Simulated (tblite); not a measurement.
# A workflow on C2H7Ga (SMILES C[CH2][GaH2])

We compute energy and gradient (GFN2-xTB), then energy and forces, then energy and forces of C2H7Ga. The setting varied is the starting guess. 

The calculation is run with tblite 0.8.0.

3 further runs of the same task are left out: 3 set aside as unsound or not needed.

## (1) The molecule

C2H7Ga has 10 atoms, charge 0, and is taken as a singlet. As SMILES, `C[CH2][GaH2]`. The shape comes from GFN2-xTB, which is rough for such elements, and wasn't checked as a minimum.

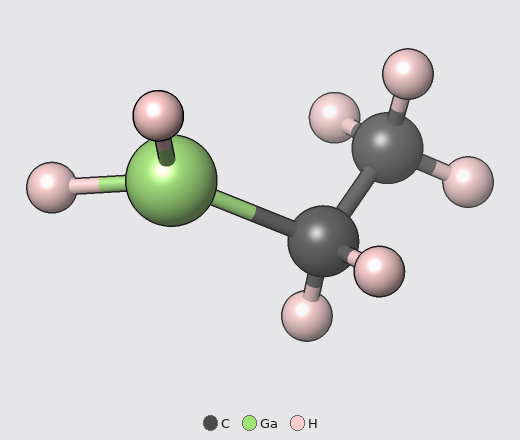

Viewed from a chosen angle; carbon dark grey, gallium green, hydrogen pink.

## (2) Energy and gradient at GFN2-xTB (run 1)

molecule.xyz reads:

```xyz
10

C     -1.058920     0.450370    -0.650420
C     -0.116850    -0.687510    -0.220410
Ga     1.392540    -0.002990     0.967150
H     -1.869060     0.068970    -1.273780
H     -0.515620     1.205970    -1.221510
H     -1.499620     0.937700     0.221790
H     -0.697540    -1.449920     0.316750
H      0.291690    -1.172240    -1.117690
H      1.300680     0.084030     2.548760
H      2.772700     0.565630     0.429370
```

run.py reads:

```python
import json
import numpy as np
from tblite.interface import Calculator
from tblite.interface import symbols_to_numbers

symbols = list(map(str, np.loadtxt("molecule.xyz", skiprows=2, usecols=0, dtype=str, ndmin=1)))
numbers = np.array(symbols_to_numbers(symbols))
positions = np.loadtxt("molecule.xyz", skiprows=2, usecols=(1, 2, 3), ndmin=2) / 0.52917721

calculator = Calculator("GFN2-xTB", numbers, positions, charge=0, uhf=0)
calculator.set("guess", 0)  # sad
sp = calculator.singlepoint()

print(f"Energy: {sp.get('energy') * 627.5095:.8f} kcal/mol")
eps = np.atleast_2d(sp.get("orbital-energies")) * 27.211386
occ = np.atleast_2d(sp.get("orbital-occupations"))
filled = occ.sum(axis=0) if eps.shape[0] == 1 else occ[0]
homo = np.nonzero(filled > 0.5)[0].max()
print(f"HOMO {eps[0, homo]:.4f} eV")
if homo + 1 < eps.shape[1]:
    print(f"LUMO {eps[0, homo + 1]:.4f} eV, gap {eps[0, homo + 1] - eps[0, homo]:.4f} eV")
mu = sp.get("dipole") * 2.541746
print(f"Dipole moment: {np.linalg.norm(mu):.4f} D, components " + " ".join(f"{c:.4f}" for c in mu))
q = sp.get("charges")
g = sp.get("gradient")
print("atom     charge      dE/dx        dE/dy        dE/dz   (Eh/bohr)")
for i, s in enumerate(symbols):
    print(f"{s:<2}{i + 1:<3} {q[i]:9.4f} {g[i, 0]:12.7f} {g[i, 1]:12.7f} {g[i, 2]:12.7f}")
print(f"gradient norm {np.linalg.norm(g):.6f} Eh/bohr")
out = {k: np.asarray(sp.get(k)).tolist() for k in ("energy", "gradient", "charges", "dipole", "orbital-energies", "orbital-occupations")}
out.update(symbols=symbols, positions=(positions * 0.529177210903).tolist())
json.dump(out, open("results.json", "w"))
```

Command:

```
python run.py
```

Standard output:

```text
------------------------------------------------------------
  cycle        total energy    energy error   density error
------------------------------------------------------------
      1     -8.907598756656  -9.0127315E+00   4.9520629E-01
      2     -8.985687138733  -7.8088382E-02   3.5757730E-01
      3     -8.984743144986   9.4399375E-04   1.4582359E-01
      4     -8.995844451201  -1.1101306E-02   3.2454924E-02
      5     -8.997557417609  -1.7129664E-03   4.7053047E-03
      6     -8.997584821581  -2.7403972E-05   1.9542243E-03
      7     -8.997584915219  -9.3637913E-08   8.4549206E-04
      8     -8.997585605291  -6.9007198E-07   2.9474367E-04
      9     -8.997585714648  -1.0935669E-07   6.3414906E-05
     10     -8.997585714530   1.1740831E-10   2.3224591E-05
     11     -8.997585715355  -8.2462748E-10   2.1236898E-06
------------------------------------------------------------

 total:                                   0.004 sec
Energy: -5646.07051345 kcal/mol
HOMO -10.6811 eV
LUMO -5.9336 eV, gap 4.7475 eV
Dipole moment: 1.8495 D, components -1.3867 -0.5425 -1.0970
atom     charge      dE/dx        dE/dy        dE/dz   (Eh/bohr)
C 1     -0.0877    0.0001613   -0.0001820    0.0001107
C 2     -0.1175   -0.0002263    0.0000532   -0.0000099
Ga3      0.1468    0.0000535    0.0000176   -0.0000020
H 4      0.0416   -0.0001501   -0.0000916   -0.0000556
H 5      0.0428    0.0000902    0.0000973   -0.0001695
H 6      0.0421   -0.0000510    0.0000994    0.0001634
H 7      0.0599    0.0000770    0.0000433   -0.0000269
H 8      0.0591    0.0000532   -0.0000117   -0.0000265
H 9     -0.0940   -0.0000381   -0.0000272   -0.0000429
H 10    -0.0931    0.0000303    0.0000017    0.0000593
gradient norm 0.000519 Eh/bohr
```

Wall time 0.18 s (1 thread of Intel Xeon at 2.70GHz, shared host).

## (3) Energy and forces at GFN2-xTB (run 2)

geom.xyz reads:

```xyz
10

C     -1.058920     0.450370    -0.650420
C     -0.116850    -0.687510    -0.220410
Ga     1.392540    -0.002990     0.967150
H     -1.869060     0.068970    -1.273780
H     -0.515620     1.205970    -1.221510
H     -1.499620     0.937700     0.221790
H     -0.697540    -1.449920     0.316750
H      0.291690    -1.172240    -1.117690
H      1.300680     0.084030     2.548760
H      2.772700     0.565630     0.429370
```

xtb_job.py reads:

```python
# GFN2-xTB energy and gradient
import json
import numpy as np
from tblite.interface import Calculator
from tblite.interface import symbols_to_numbers

symbols = list(map(str, np.loadtxt("geom.xyz", skiprows=2, usecols=0, dtype=str, ndmin=1)))
numbers = np.array(symbols_to_numbers(symbols))
positions = np.loadtxt("geom.xyz", skiprows=2, usecols=(1, 2, 3), ndmin=2) / 0.529177210903

calculator = Calculator("GFN2-xTB", numbers, positions, charge=0, uhf=0)
calculator.set("guess", 1)  # eeq
result = calculator.singlepoint()

print(f"total energy: {result.get('energy') * 27.211386:.8f} eV")
eps = np.atleast_2d(result.get("orbital-energies")) * 27.211386
occ = np.atleast_2d(result.get("orbital-occupations"))
filled = occ.sum(axis=0) if eps.shape[0] == 1 else occ[0]
homo = np.nonzero(filled > 0.5)[0].max()
print("  MO   occupation   energy/eV")
for i in range(max(0, homo - 4), min(eps.shape[1], homo + 5)):
    print(f"{i + 1:4d} {filled[i]:10.4f} {eps[0, i]:12.4f}")
mu = result.get("dipole") * 2.541746
print(f"dipole: {np.linalg.norm(mu):.4f} D, components " + " ".join(f"{c:.4f}" for c in mu))
q = result.get("charges")
g = result.get("gradient")
print("atom     charge      dE/dx        dE/dy        dE/dz   (Eh/bohr)")
for i, s in enumerate(symbols):
    print(f"{s:<2}{i + 1:<3} {q[i]:9.4f} {g[i, 0]:12.7f} {g[i, 1]:12.7f} {g[i, 2]:12.7f}")
print(f"gradient norm {np.linalg.norm(g):.6f} Eh/bohr")
out = {k: np.asarray(result.get(k)).tolist() for k in ("energy", "gradient", "charges", "dipole", "orbital-energies", "orbital-occupations")}
out.update(symbols=symbols, positions=(positions * 0.529177210903).tolist())
json.dump(out, open("results.json", "w"))
```

Command:

```
python xtb_job.py
```

Standard output:

```text
------------------------------------------------------------
  cycle        total energy    energy error   density error
------------------------------------------------------------
      1     -8.924652582155  -9.0297853E+00   5.3308354E-01
      2     -8.986873931250  -6.2221349E-02   3.1159465E-01
      3     -8.977311190729   9.5627405E-03   1.7042259E-01
      4     -8.996282345209  -1.8971154E-02   1.6026683E-02
      5     -8.997503001677  -1.2206565E-03   1.0062167E-02
      6     -8.997583585088  -8.0583411E-05   2.7909482E-03
      7     -8.997584983318  -1.3982297E-06   8.2882410E-04
      8     -8.997585558055  -5.7473660E-07   4.3074492E-04
      9     -8.997585713281  -1.5522619E-07   7.1795261E-05
     10     -8.997585713477  -1.9660007E-10   3.2379893E-05
     11     -8.997585715358  -1.8805189E-09   2.0040516E-06
------------------------------------------------------------

 total:                                   0.005 sec
total energy: -244.83677797 eV
  MO   occupation   energy/eV
   5     2.0000     -13.3602
   6     2.0000     -12.7394
   7     2.0000     -12.1860
   8     2.0000     -11.2893
   9     2.0000     -10.6811
  10     0.0000      -5.9335
  11     0.0000      -5.1087
  12     0.0000      -2.2986
  13     0.0000      -1.4835
dipole: 1.8495 D, components -1.3867 -0.5425 -1.0970
atom     charge      dE/dx        dE/dy        dE/dz   (Eh/bohr)
C 1     -0.0877    0.0001613   -0.0001820    0.0001107
C 2     -0.1175   -0.0002264    0.0000531   -0.0000100
Ga3      0.1468    0.0000534    0.0000175   -0.0000020
H 4      0.0416   -0.0001501   -0.0000916   -0.0000556
H 5      0.0428    0.0000902    0.0000973   -0.0001695
H 6      0.0421   -0.0000510    0.0000994    0.0001634
H 7      0.0599    0.0000770    0.0000433   -0.0000269
H 8      0.0591    0.0000532   -0.0000117   -0.0000265
H 9     -0.0940   -0.0000381   -0.0000272   -0.0000427
H 10    -0.0931    0.0000305    0.0000018    0.0000592
gradient norm 0.000519 Eh/bohr
```

Run time: 0.26 s. Hardware: 1 thread of Intel Xeon at 2.70GHz, shared host.

## (4) Energy and gradient at GFN2-xTB (run 3)

molecule.xyz is that of step 2.

job.py reads:

```python
"""GFN2-xTB energy and gradient"""
import json
import numpy as np
from tblite.interface import Calculator
from tblite.interface import symbols_to_numbers

symbols = list(map(str, np.loadtxt("molecule.xyz", skiprows=2, usecols=0, dtype=str, ndmin=1)))
numbers = np.array(symbols_to_numbers(symbols))
positions = np.loadtxt("molecule.xyz", skiprows=2, usecols=(1, 2, 3), ndmin=2) / 0.5291772

calc = Calculator("GFN2-xTB", numbers, positions, charge=0, uhf=0)
calc.set("guess", 2)  # eeqbc
sp = calc.singlepoint()

print(f"Energy: {sp.get('energy'):.8f} Eh")
eps = np.atleast_2d(sp.get("orbital-energies")) * 27.211386
occ = np.atleast_2d(sp.get("orbital-occupations"))
filled = occ.sum(axis=0) if eps.shape[0] == 1 else occ[0]
homo = np.nonzero(filled > 0.5)[0].max()
print("  MO   occupation   energy/eV")
for i in range(max(0, homo - 4), min(eps.shape[1], homo + 5)):
    print(f"{i + 1:4d} {filled[i]:10.4f} {eps[0, i]:12.4f}")
mu = sp.get("dipole") * 2.541746
print(f"|mu|: {np.linalg.norm(mu):.4f} D, components " + " ".join(f"{c:.4f}" for c in mu))
q = sp.get("charges")
g = sp.get("gradient")
print("atom     charge      dE/dx        dE/dy        dE/dz   (Eh/bohr)")
for i, s in enumerate(symbols):
    print(f"{s:<2}{i + 1:<3} {q[i]:9.4f} {g[i, 0]:12.7f} {g[i, 1]:12.7f} {g[i, 2]:12.7f}")
print(f"gradient norm {np.linalg.norm(g):.6f} Eh/bohr")
out = {k: np.asarray(sp.get(k)).tolist() for k in ("energy", "gradient", "charges", "dipole", "orbital-energies", "orbital-occupations")}
out.update(symbols=symbols, positions=(positions * 0.529177210903).tolist())
json.dump(out, open("results.json", "w"))
```

Command:

```
python job.py
```

Standard output:

```text
------------------------------------------------------------
  cycle        total energy    energy error   density error
------------------------------------------------------------
      1     -8.980865538770  -9.0859982E+00   5.0634817E-01
      2     -8.996383844352  -1.5518306E-02   3.2177717E-01
      3     -8.992990133338   3.3937110E-03   3.6692647E-02
      4     -8.997187363808  -4.1972305E-03   1.9860204E-02
      5     -8.997583611533  -3.9624773E-04   3.4579724E-03
      6     -8.997581878311   1.7332221E-06   1.7923865E-03
      7     -8.997585654301  -3.7759901E-06   2.5441452E-04
      8     -8.997585713964  -5.9663464E-08   8.8704558E-05
      9     -8.997585714378  -4.1359627E-10   2.1459939E-05
     10     -8.997585715243  -8.6493301E-10   6.8379260E-06
------------------------------------------------------------

 total:                                   0.005 sec
Energy: -8.99758572 Eh
  MO   occupation   energy/eV
   5     2.0000     -13.3602
   6     2.0000     -12.7394
   7     2.0000     -12.1860
   8     2.0000     -11.2893
   9     2.0000     -10.6811
  10     0.0000      -5.9335
  11     0.0000      -5.1087
  12     0.0000      -2.2986
  13     0.0000      -1.4835
|mu|: 1.8495 D, components -1.3867 -0.5425 -1.0970
atom     charge      dE/dx        dE/dy        dE/dz   (Eh/bohr)
C 1     -0.0877    0.0001613   -0.0001820    0.0001107
C 2     -0.1175   -0.0002269    0.0000530   -0.0000104
Ga3      0.1468    0.0000535    0.0000175   -0.0000020
H 4      0.0416   -0.0001501   -0.0000916   -0.0000556
H 5      0.0428    0.0000902    0.0000974   -0.0001696
H 6      0.0421   -0.0000510    0.0000994    0.0001635
H 7      0.0599    0.0000770    0.0000433   -0.0000269
H 8      0.0591    0.0000533   -0.0000117   -0.0000264
H 9     -0.0940   -0.0000381   -0.0000272   -0.0000424
H 10    -0.0931    0.0000308    0.0000019    0.0000591
gradient norm 0.000519 Eh/bohr
```

Wall time 0.26 s (1 thread of Intel Xeon at 2.70GHz, shared host).

## (5) Outcome

| quantity | value |
| --- | --- |
| run 1, GFN2-xTB: total energy | -8.99759 Eh |
| run 1, GFN2-xTB: dipole moment | 1.85 D |
| run 1, GFN2-xTB: HOMO energy | -10.68 eV |
| run 1, GFN2-xTB: LUMO energy | -5.93 eV |
| run 1, GFN2-xTB: HOMO–LUMO gap | 4.75 eV |
| run 1, GFN2-xTB: largest force on an atom | 0.014 eV/Å |

**Reading.** Mulliken charges (run 1, GFN2-xTB) run from -0.12 on C2 to +0.15 on Ga3. Mulliken charges (run 2, GFN2-xTB) run from -0.12 on C2 to +0.15 on Ga3.
